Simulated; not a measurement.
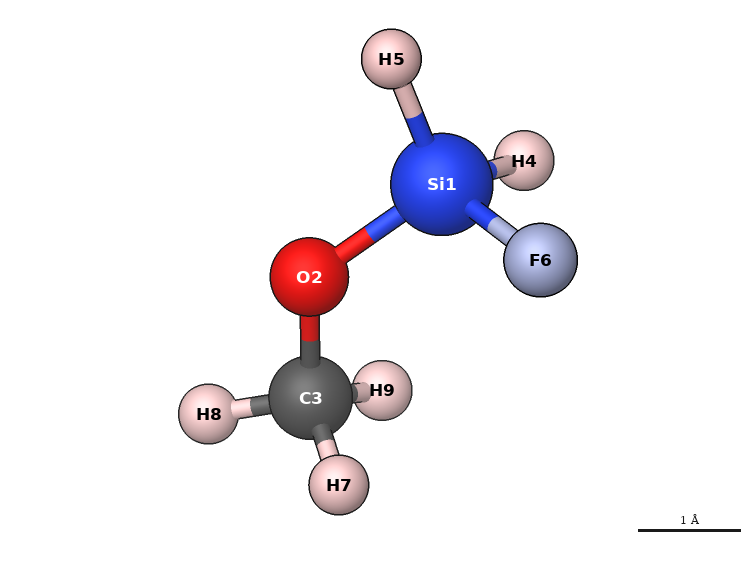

Atoms carry their numbers in the input. Computed geometry: PBE0-D4/def2-TZVP optimisation.

What are the angles O2–Si1–H4, O2–Si1–H5, O2–Si1–F6, H4–Si1–F6, H5–Si1–F6, Si1–O2–C3, O2–C3–H7, O2–C3–H8, O2–C3–H9?

```
    angle  degrees
O2–Si1–H4    110.6
O2–Si1–H5    106.8
O2–Si1–F6    111.2
H4–Si1–F6    106.0
H5–Si1–F6    108.2
Si1–O2–C3    125.2
 O2–C3–H7    110.6
 O2–C3–H8    108.3
 O2–C3–H9    111.7
```

Time and hardware: the PBE0-D4/def2-TZVP relaxation behind this (9 atoms in its input) took 10 s (wall time) on 4 threads of Arm Neoverse V1. The host was shared, and the program was a development build.
